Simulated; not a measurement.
Molecular dynamics, with input and output: AlH3ClF (part 1 of 3)

System: AlH3ClF.
Method: RHF/def2-SVP.

It belongs to a series of runs on one base structure; here: dynamics from the highest image of the converged band. Figures and captions count atoms from 1; the log counts them from 0 in places.

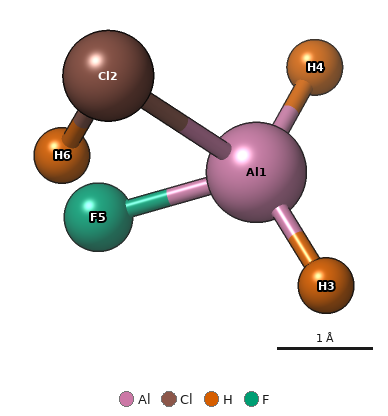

Figure 1. The structure as given in the input (ball-and-stick view, seen at a tilt; atoms are numbered from 1 in the order of the input). Sticks mark near contacts.

**Input file**
```yaml
crystal:
  periodic: [false, false, false]
  atoms:
    - { symbol: Al, position_ang: [0.013441, -0.258895, -0.058985] }
    - { symbol: Cl, position_ang: [0.015126, 0.000956, 2.349659] }
    - { symbol: H, position_ang: [1.405282, 0.156873, -0.634717] }
    - { symbol: H, position_ang: [-1.403337, 0.090305, -0.617783] }
    - { symbol: F, position_ang: [0.06265, -1.924528, 0.64999] }
    - { symbol: H, position_ang: [0.052137, -1.360911, 1.722634] }
basis:
  gaussian: { orbitals: def2-SVP }
hamiltonian:
  xc: hf
md:
  timestep: 0.5
  n_steps: 200
  ensemble: nve
  temperature: 300.0
  initial_velocities: maxwell_boltzmann
  seed: 5543
```

Launch command:
```bash
dft run input.yaml --threads 1 --pin off --max-ram 2048MiB --backend cpu --events-out ev --progress --plain --runs-dir out
```

**What the program printed**
```
Engine: dft, aarch64-unknown-linux-gnu
Functional definition: HF
  exchange = exact_x
  correlation = 0
649 factors; integrals over basis functions are off by at most 3.3e-4 eV
mean field evaluation 1: about -21831.7940 eV, gradient 2.3e1 eV
mean field evaluation 2: about -21831.8223 eV, gradient 2.3e1 eV
mean field evaluation 4: about -21833.0400 eV, gradient 1.8e0 eV
mean field evaluation 8: about -21833.0547 eV, gradient 4.2e-5 eV
mean field -21833.05473304 eV, -802.3499624632 hartree, gradient 1.6e-5 eV, S^2 0.000000; 0 other end points of the search recorded, 0 dependent functions left out
the calculation of the forces begins
reference -21833.05473304 eV, -802.3499624632 hartree; 21, 21 occupied and 44, 44 virtual orbitals, 649 factors
md step     0: t =     0.00 fs  T =   300.0 K  F+E_penalty+E_count = -21833.05473304 eV  E_kin = 0.155112 eV  conserved = -21832.89962104 eV  (33 SCF iters)
these checks for a lower state are left out or cut short: starts, cluster_reference, orbital_swaps, neighbouring_geometries, increment
649 factors; integrals over basis functions are off by at most 3.4e-4 eV
mean field evaluation 16: about -21833.0530 eV, gradient 3.0e-3 eV
mean field -21833.05302904 eV, -802.3498998424 hartree, gradient 3.1e-5 eV, S^2 0.000000; 0 other end points of the search recorded, 0 dependent functions left out
the calculation of the forces begins
reference -21833.05302904 eV, -802.3498998424 hartree; 21, 21 occupied and 44, 44 virtual orbitals, 649 factors
md step     1: t =     0.50 fs  T =   296.7 K  F+E_penalty+E_count = -21833.05302904 eV  E_kin = 0.153422 eV  conserved = -21832.89960726 eV  (32 SCF iters)
[... from here on the SCF iterations and repeated set-up lines of each step are left out, up to the last step ...]
md step     2: t =     1.00 fs  T =   287.0 K  F+E_penalty+E_count = -21833.04798115 eV  E_kin = 0.148406 eV  conserved = -21832.89957475 eV  (33 SCF iters)
md step     3: t =     1.50 fs  T =   271.9 K  F+E_penalty+E_count = -21833.04008984 eV  E_kin = 0.140563 eV  conserved = -21832.89952687 eV  (32 SCF iters)
md step     4: t =     2.00 fs  T =   252.7 K  F+E_penalty+E_count = -21833.03010166 eV  E_kin = 0.130634 eV  conserved = -21832.89946782 eV  (32 SCF iters)
md step     5: t =     2.50 fs  T =   231.2 K  F+E_penalty+E_count = -21833.01894080 eV  E_kin = 0.119538 eV  conserved = -21832.89940292 eV  (32 SCF iters)
md step     6: t =     3.00 fs  T =   209.4 K  F+E_penalty+E_count = -21833.00762730 eV  E_kin = 0.108290 eV  conserved = -21832.89933738 eV  (32 SCF iters)
md step     7: t =     3.50 fs  T =   189.4 K  F+E_penalty+E_count = -21832.99719495 eV  E_kin = 0.097919 eV  conserved = -21832.89927593 eV  (25 SCF iters)
md step     8: t =     4.00 fs  T =   172.9 K  F+E_penalty+E_count = -21832.98861708 eV  E_kin = 0.089395 eV  conserved = -21832.89922217 eV  (25 SCF iters)
md step     9: t =     4.50 fs  T =   161.6 K  F+E_penalty+E_count = -21832.98274839 eV  E_kin = 0.083570 eV  conserved = -21832.89917872 eV  (26 SCF iters)
md step    10: t =     5.00 fs  T =   156.9 K  F+E_penalty+E_count = -21832.98028418 eV  E_kin = 0.081137 eV  conserved = -21832.89914717 eV  (25 SCF iters)
md step    11: t =     5.50 fs  T =   159.8 K  F+E_penalty+E_count = -21832.98173569 eV  E_kin = 0.082607 eV  conserved = -21832.89912876 eV  (33 SCF iters)
md step    12: t =     6.00 fs  T =   170.8 K  F+E_penalty+E_count = -21832.98741293 eV  E_kin = 0.088288 eV  conserved = -21832.89912486 eV  (32 SCF iters)
md step    13: t =     6.50 fs  T =   190.1 K  F+E_penalty+E_count = -21832.99740418 eV  E_kin = 0.098265 eV  conserved = -21832.89913920 eV  (32 SCF iters)
md step    14: t =     7.00 fs  T =   217.3 K  F+E_penalty+E_count = -21833.01153173 eV  E_kin = 0.112354 eV  conserved = -21832.89917820 eV  (33 SCF iters)
md step    15: t =     7.50 fs  T =   251.5 K  F+E_penalty+E_count = -21833.02926814 eV  E_kin = 0.130016 eV  conserved = -21832.89925236 eV  (32 SCF iters)
md step    16: t =     8.00 fs  T =   290.5 K  F+E_penalty+E_count = -21833.04959814 eV  E_kin = 0.150222 eV  conserved = -21832.89937609 eV  (32 SCF iters)
md step    17: t =     8.50 fs  T =   331.2 K  F+E_penalty+E_count = -21833.07083299 eV  E_kin = 0.171269 eV  conserved = -21832.89956424 eV  (30 SCF iters)
md step    18: t =     9.00 fs  T =   368.7 K  F+E_penalty+E_count = -21833.09043457 eV  E_kin = 0.190611 eV  conserved = -21832.89982311 eV  (30 SCF iters)
md step    19: t =     9.50 fs  T =   396.2 K  F+E_penalty+E_count = -21833.10499093 eV  E_kin = 0.204859 eV  conserved = -21832.90013240 eV  (31 SCF iters)
md step    20: t =    10.00 fs  T =   406.5 K  F+E_penalty+E_count = -21833.11059842 eV  E_kin = 0.210175 eV  conserved = -21832.90042391 eV  (30 SCF iters)
md step    21: t =    10.50 fs  T =   393.4 K  F+E_penalty+E_count = -21833.10394761 eV  E_kin = 0.203378 eV  conserved = -21832.90056974 eV  (32 SCF iters)
md step    22: t =    11.00 fs  T =   355.5 K  F+E_penalty+E_count = -21833.08421970 eV  E_kin = 0.183805 eV  conserved = -21832.90041436 eV  (30 SCF iters)
md step    23: t =    11.50 fs  T =   300.5 K  F+E_penalty+E_count = -21833.05525330 eV  E_kin = 0.155380 eV  conserved = -21832.89987380 eV  (30 SCF iters)
md step    24: t =    12.00 fs  T =   246.4 K  F+E_penalty+E_count = -21833.02649041 eV  E_kin = 0.127419 eV  conserved = -21832.89907095 eV  (32 SCF iters)
md step    25: t =    12.50 fs  T =   217.5 K  F+E_penalty+E_count = -21833.01083493 eV  E_kin = 0.112462 eV  conserved = -21832.89837263 eV  (32 SCF iters)
md step    26: t =    13.00 fs  T =   233.8 K  F+E_penalty+E_count = -21833.01909278 eV  E_kin = 0.120894 eV  conserved = -21832.89819913 eV  (32 SCF iters)
md step    27: t =    13.50 fs  T =   300.1 K  F+E_penalty+E_count = -21833.05385976 eV  E_kin = 0.155159 eV  conserved = -21832.89870051 eV  (31 SCF iters)
md step    28: t =    14.00 fs  T =   401.9 K  F+E_penalty+E_count = -21833.10741096 eV  E_kin = 0.207789 eV  conserved = -21832.89962161 eV  (31 SCF iters)
md step    29: t =    14.50 fs  T =   512.4 K  F+E_penalty+E_count = -21833.16544582 eV  E_kin = 0.264936 eV  conserved = -21832.90050955 eV  (32 SCF iters)
md step    30: t =    15.00 fs  T =   604.9 K  F+E_penalty+E_count = -21833.21380482 eV  E_kin = 0.312774 eV  conserved = -21832.90103041 eV  (31 SCF iters)
md step    31: t =    15.50 fs  T =   662.5 K  F+E_penalty+E_count = -21833.24363600 eV  E_kin = 0.342530 eV  conserved = -21832.90110588 eV  (31 SCF iters)
md step    32: t =    16.00 fs  T =   680.9 K  F+E_penalty+E_count = -21833.25287665 eV  E_kin = 0.352034 eV  conserved = -21832.90084249 eV  (31 SCF iters)
md step    33: t =    16.50 fs  T =   666.3 K  F+E_penalty+E_count = -21833.24488493 eV  E_kin = 0.344484 eV  conserved = -21832.90040087 eV  (32 SCF iters)
md step    34: t =    17.00 fs  T =   630.8 K  F+E_penalty+E_count = -21833.22607916 eV  E_kin = 0.326165 eV  conserved = -21832.89991381 eV  (32 SCF iters)
md step    35: t =    17.50 fs  T =   588.7 K  F+E_penalty+E_count = -21833.20386579 eV  E_kin = 0.304402 eV  conserved = -21832.89946336 eV  (32 SCF iters)
md step    36: t =    18.00 fs  T =   553.5 K  F+E_penalty+E_count = -21833.18526754 eV  E_kin = 0.286174 eV  conserved = -21832.89909385 eV  (32 SCF iters)
md step    37: t =    18.50 fs  T =   536.3 K  F+E_penalty+E_count = -21833.17613298 eV  E_kin = 0.277303 eV  conserved = -21832.89882990 eV  (33 SCF iters)
md step    38: t =    19.00 fs  T =   545.4 K  F+E_penalty+E_count = -21833.18067083 eV  E_kin = 0.281979 eV  conserved = -21832.89869191 eV  (32 SCF iters)
md step    39: t =    19.50 fs  T =   584.8 K  F+E_penalty+E_count = -21833.20108452 eV  E_kin = 0.302380 eV  conserved = -21832.89870484 eV  (32 SCF iters)
md step    40: t =    20.00 fs  T =   654.3 K  F+E_penalty+E_count = -21833.23717740 eV  E_kin = 0.338278 eV  conserved = -21832.89889900 eV  (33 SCF iters)
md step    41: t =    20.50 fs  T =   747.7 K  F+E_penalty+E_count = -21833.28591400 eV  E_kin = 0.386611 eV  conserved = -21832.89930347 eV  (31 SCF iters)
md step    42: t =    21.00 fs  T =   853.2 K  F+E_penalty+E_count = -21833.34106370 eV  E_kin = 0.441140 eV  conserved = -21832.89992403 eV  (33 SCF iters)
md step    43: t =    21.50 fs  T =   952.7 K  F+E_penalty+E_count = -21833.39326820 eV  E_kin = 0.492565 eV  conserved = -21832.90070325 eV  (31 SCF iters)
md step    44: t =    22.00 fs  T =  1024.4 K  F+E_penalty+E_count = -21833.43112871 eV  E_kin = 0.529660 eV  conserved = -21832.90146905 eV  (31 SCF iters)
md step    45: t =    22.50 fs  T =  1048.5 K  F+E_penalty+E_count = -21833.44402977 eV  E_kin = 0.542122 eV  conserved = -21832.90190747 eV  (30 SCF iters)
md step    46: t =    23.00 fs  T =  1016.0 K  F+E_penalty+E_count = -21833.42694229 eV  E_kin = 0.525299 eV  conserved = -21832.90164353 eV  (30 SCF iters)
md step    47: t =    23.50 fs  T =   938.5 K  F+E_penalty+E_count = -21833.38575857 eV  E_kin = 0.485247 eV  conserved = -21832.90051170 eV  (31 SCF iters)
md step    48: t =    24.00 fs  T =   851.4 K  F+E_penalty+E_count = -21833.33908898 eV  E_kin = 0.440184 eV  conserved = -21832.89890523 eV  (31 SCF iters)
md step    49: t =    24.50 fs  T =   800.8 K  F+E_penalty+E_count = -21833.31179544 eV  E_kin = 0.414026 eV  conserved = -21832.89776961 eV  (32 SCF iters)
md step    50: t =    25.00 fs  T =   818.3 K  F+E_penalty+E_count = -21833.32099829 eV  E_kin = 0.423078 eV  conserved = -21832.89792004 eV  (32 SCF iters)
md step    51: t =    25.50 fs  T =   899.7 K  F+E_penalty+E_count = -21833.36443125 eV  E_kin = 0.465172 eV  conserved = -21832.89925928 eV  (32 SCF iters)
md step    52: t =    26.00 fs  T =  1007.6 K  F+E_penalty+E_count = -21833.42185394 eV  E_kin = 0.520979 eV  conserved = -21832.90087451 eV  (32 SCF iters)
md step    53: t =    26.50 fs  T =  1095.3 K  F+E_penalty+E_count = -21833.46823547 eV  E_kin = 0.566320 eV  conserved = -21832.90191559 eV  (31 SCF iters)
md step    54: t =    27.00 fs  T =  1131.1 K  F+E_penalty+E_count = -21833.48685590 eV  E_kin = 0.584821 eV  conserved = -21832.90203526 eV  (31 SCF iters)
md step    55: t =    27.50 fs  T =  1108.0 K  F+E_penalty+E_count = -21833.47437350 eV  E_kin = 0.572882 eV  conserved = -21832.90149124 eV  (32 SCF iters)
md step    56: t =    28.00 fs  T =  1039.1 K  F+E_penalty+E_count = -21833.43792689 eV  E_kin = 0.537268 eV  conserved = -21832.90065926 eV  (32 SCF iters)
md step    57: t =    28.50 fs  T =   947.4 K  F+E_penalty+E_count = -21833.38968959 eV  E_kin = 0.489856 eV  conserved = -21832.89983359 eV  (32 SCF iters)
md step    58: t =    29.00 fs  T =   857.0 K  F+E_penalty+E_count = -21833.34227038 eV  E_kin = 0.443098 eV  conserved = -21832.89917266 eV  (32 SCF iters)
md step    59: t =    29.50 fs  T =   787.7 K  F+E_penalty+E_count = -21833.30604113 eV  E_kin = 0.407298 eV  conserved = -21832.89874290 eV  (33 SCF iters)
md step    60: t =    30.00 fs  T =   753.2 K  F+E_penalty+E_count = -21833.28799292 eV  E_kin = 0.389411 eV  conserved = -21832.89858172 eV  (33 SCF iters)
md step    61: t =    30.50 fs  T =   759.4 K  F+E_penalty+E_count = -21833.29127627 eV  E_kin = 0.392659 eV  conserved = -21832.89861744 eV  (33 SCF iters)
md step    62: t =    31.00 fs  T =   805.5 K  F+E_penalty+E_count = -21833.31534431 eV  E_kin = 0.416452 eV  conserved = -21832.89889194 eV  (32 SCF iters)
md step    63: t =    31.50 fs  T =   882.6 K  F+E_penalty+E_count = -21833.35577390 eV  E_kin = 0.456365 eV  conserved = -21832.89940900 eV  (34 SCF iters)
md step    64: t =    32.00 fs  T =   975.2 K  F+E_penalty+E_count = -21833.40435700 eV  E_kin = 0.504207 eV  conserved = -21832.90014990 eV  (32 SCF iters)
md step    65: t =    32.50 fs  T =  1061.0 K  F+E_penalty+E_count = -21833.44959445 eV  E_kin = 0.548566 eV  conserved = -21832.90102874 eV  (32 SCF iters)
md step    66: t =    33.00 fs  T =  1114.9 K  F+E_penalty+E_count = -21833.47826356 eV  E_kin = 0.576462 eV  conserved = -21832.90180163 eV  (32 SCF iters)
md step    67: t =    33.50 fs  T =  1115.7 K  F+E_penalty+E_count = -21833.47903187 eV  E_kin = 0.576856 eV  conserved = -21832.90217599 eV  (31 SCF iters)
md step    68: t =    34.00 fs  T =  1056.1 K  F+E_penalty+E_count = -21833.44775643 eV  E_kin = 0.546032 eV  conserved = -21832.90172397 eV  (31 SCF iters)
md step    69: t =    34.50 fs  T =   953.2 K  F+E_penalty+E_count = -21833.39318063 eV  E_kin = 0.492848 eV  conserved = -21832.90033301 eV  (31 SCF iters)
md step    70: t =    35.00 fs  T =   849.3 K  F+E_penalty+E_count = -21833.33771568 eV  E_kin = 0.439147 eV  conserved = -21832.89856885 eV  (32 SCF iters)
md step    71: t =    35.50 fs  T =   795.0 K  F+E_penalty+E_count = -21833.30854571 eV  E_kin = 0.411032 eV  conserved = -21832.89751357 eV  (32 SCF iters)
md step    72: t =    36.00 fs  T =   819.4 K  F+E_penalty+E_count = -21833.32159155 eV  E_kin = 0.423655 eV  conserved = -21832.89793609 eV  (32 SCF iters)
md step    73: t =    36.50 fs  T =   910.9 K  F+E_penalty+E_count = -21833.37049270 eV  E_kin = 0.470974 eV  conserved = -21832.89951913 eV  (32 SCF iters)
md step    74: t =    37.00 fs  T =  1024.9 K  F+E_penalty+E_count = -21833.43111172 eV  E_kin = 0.529925 eV  conserved = -21832.90118649 eV  (32 SCF iters)
md step    75: t =    37.50 fs  T =  1112.2 K  F+E_penalty+E_count = -21833.47712851 eV  E_kin = 0.575050 eV  conserved = -21832.90207867 eV  (31 SCF iters)
md step    76: t =    38.00 fs  T =  1143.3 K  F+E_penalty+E_count = -21833.49315517 eV  E_kin = 0.591120 eV  conserved = -21832.90203496 eV  (31 SCF iters)
md step    77: t =    38.50 fs  T =  1115.2 K  F+E_penalty+E_count = -21833.47798148 eV  E_kin = 0.576612 eV  conserved = -21832.90136990 eV  (34 SCF iters)
md step    78: t =    39.00 fs  T =  1044.3 K  F+E_penalty+E_count = -21833.44045213 eV  E_kin = 0.539967 eV  conserved = -21832.90048508 eV  (35 SCF iters)
md step    79: t =    39.50 fs  T =   955.2 K  F+E_penalty+E_count = -21833.39351497 eV  E_kin = 0.493854 eV  conserved = -21832.89966145 eV  (36 SCF iters)
md step    80: t =    40.00 fs  T =   871.7 K  F+E_penalty+E_count = -21833.34974217 eV  E_kin = 0.450706 eV  conserved = -21832.89903587 eV  (35 SCF iters)
md step    81: t =    40.50 fs  T =   812.9 K  F+E_penalty+E_count = -21833.31893628 eV  E_kin = 0.420283 eV  conserved = -21832.89865317 eV  (25 SCF iters)
md step    82: t =    41.00 fs  T =   790.4 K  F+E_penalty+E_count = -21833.30719335 eV  E_kin = 0.408674 eV  conserved = -21832.89851931 eV  (25 SCF iters)
md step    83: t =    41.50 fs  T =   808.5 K  F+E_penalty+E_count = -21833.31665756 eV  E_kin = 0.418023 eV  conserved = -21832.89863442 eV  (25 SCF iters)
md step    84: t =    42.00 fs  T =   863.5 K  F+E_penalty+E_count = -21833.34546918 eV  E_kin = 0.446466 eV  conserved = -21832.89900340 eV  (25 SCF iters)
md step    85: t =    42.50 fs  T =   944.1 K  F+E_penalty+E_count = -21833.38774284 eV  E_kin = 0.488118 eV  conserved = -21832.89962515 eV  (34 SCF iters)
md step    86: t =    43.00 fs  T =  1031.4 K  F+E_penalty+E_count = -21833.43374308 eV  E_kin = 0.533285 eV  conserved = -21832.90045824 eV  (36 SCF iters)
md step    87: t =    43.50 fs  T =  1101.3 K  F+E_penalty+E_count = -21833.47077393 eV  E_kin = 0.569405 eV  conserved = -21832.90136900 eV  (35 SCF iters)
md step    88: t =    44.00 fs  T =  1128.5 K  F+E_penalty+E_count = -21833.48556458 eV  E_kin = 0.583500 eV  conserved = -21832.90206485 eV  (34 SCF iters)
md step    89: t =    44.50 fs  T =  1096.1 K  F+E_penalty+E_count = -21833.46888337 eV  E_kin = 0.566745 eV  conserved = -21832.90213879 eV  (34 SCF iters)
md step    90: t =    45.00 fs  T =  1006.6 K  F+E_penalty+E_count = -21833.42171369 eV  E_kin = 0.520466 eV  conserved = -21832.90124789 eV  (34 SCF iters)
md step    91: t =    45.50 fs  T =   890.0 K  F+E_penalty+E_count = -21833.35968462 eV  E_kin = 0.460171 eV  conserved = -21832.89951320 eV  (35 SCF iters)
md step    92: t =    46.00 fs  T =   797.1 K  F+E_penalty+E_count = -21833.31000949 eV  E_kin = 0.412130 eV  conserved = -21832.89787966 eV  (34 SCF iters)
md step    93: t =    46.50 fs  T =   774.2 K  F+E_penalty+E_count = -21833.29772721 eV  E_kin = 0.400286 eV  conserved = -21832.89744093 eV  (23 SCF iters)
md step    94: t =    47.00 fs  T =   833.5 K  F+E_penalty+E_count = -21833.32946682 eV  E_kin = 0.430940 eV  conserved = -21832.89852686 eV  (24 SCF iters)
md step    95: t =    47.50 fs  T =   944.4 K  F+E_penalty+E_count = -21833.38865091 eV  E_kin = 0.488306 eV  conserved = -21832.90034444 eV  (33 SCF iters)
md step    96: t =    48.00 fs  T =  1054.6 K  F+E_penalty+E_count = -21833.44700007 eV  E_kin = 0.545247 eV  conserved = -21832.90175292 eV  (34 SCF iters)
md step    97: t =    48.50 fs  T =  1120.2 K  F+E_penalty+E_count = -21833.48137129 eV  E_kin = 0.579184 eV  conserved = -21832.90218701 eV  (32 SCF iters)
md step    98: t =    49.00 fs  T =  1124.0 K  F+E_penalty+E_count = -21833.48291905 eV  E_kin = 0.581151 eV  conserved = -21832.90176809 eV  (34 SCF iters)
md step    99: t =    49.50 fs  T =  1073.9 K  F+E_penalty+E_count = -21833.45614883 eV  E_kin = 0.555237 eV  conserved = -21832.90091195 eV  (34 SCF iters)
md step   100: t =    50.00 fs  T =   992.3 K  F+E_penalty+E_count = -21833.41306233 eV  E_kin = 0.513046 eV  conserved = -21832.90001677 eV  (35 SCF iters)
md step   101: t =    50.50 fs  T =   905.3 K  F+E_penalty+E_count = -21833.36731819 eV  E_kin = 0.468068 eV  conserved = -21832.89925012 eV  (35 SCF iters)
md step   102: t =    51.00 fs  T =   835.6 K  F+E_penalty+E_count = -21833.33076757 eV  E_kin = 0.432042 eV  conserved = -21832.89872521 eV  (25 SCF iters)
md step   103: t =    51.50 fs  T =   799.2 K  F+E_penalty+E_count = -21833.31169159 eV  E_kin = 0.413229 eV  conserved = -21832.89846231 eV  (26 SCF iters)
md step   104: t =    52.00 fs  T =   804.3 K  F+E_penalty+E_count = -21833.31429391 eV  E_kin = 0.415834 eV  conserved = -21832.89846006 eV  (25 SCF iters)
md step   105: t =    52.50 fs  T =   850.8 K  F+E_penalty+E_count = -21833.33861123 eV  E_kin = 0.439893 eV  conserved = -21832.89871790 eV  (26 SCF iters)
md step   106: t =    53.00 fs  T =   930.8 K  F+E_penalty+E_count = -21833.38051779 eV  E_kin = 0.481281 eV  conserved = -21832.89923689 eV  (25 SCF iters)
md step   107: t =    53.50 fs  T =  1028.6 K  F+E_penalty+E_count = -21833.43178359 eV  E_kin = 0.531817 eV  conserved = -21832.89996633 eV  (35 SCF iters)
md step   108: t =    54.00 fs  T =  1121.4 K  F+E_penalty+E_count = -21833.48070622 eV  E_kin = 0.579821 eV  conserved = -21832.90088571 eV  (35 SCF iters)
```

The run behind this (6 atoms in its input) needed 2.1 min (wall time) on one thread of Arm Neoverse V1, with a peak memory of 0.1 GiB. The host was shared, and the program was a development build.
